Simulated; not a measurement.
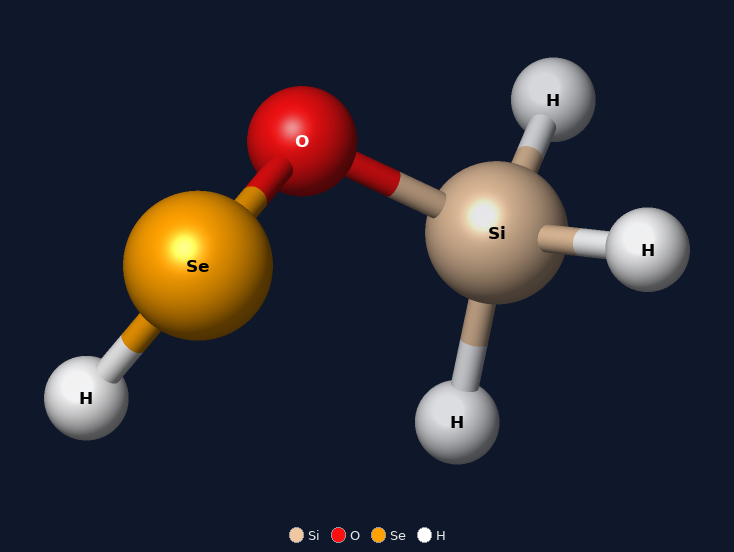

The computed structure is the end point of a PBE0-D4/def2-TZVP optimisation. No frequency run is at hand to confirm it as a minimum. Level of theory: RKS PBE0-D4/def2-TZVP.

What does the calculation give?

The species is H4OSeSi (`[SiH3]O[SeH]`).
- dipole moment: 1.09 D
- dispersion correction: −11.4 kJ/mol

The PBE0-D4/def2-TZVP relaxation behind this (7 atoms in its input) took 26 s on 2 threads of Arm Neoverse V2. The host was shared with other jobs. The program was a development build.
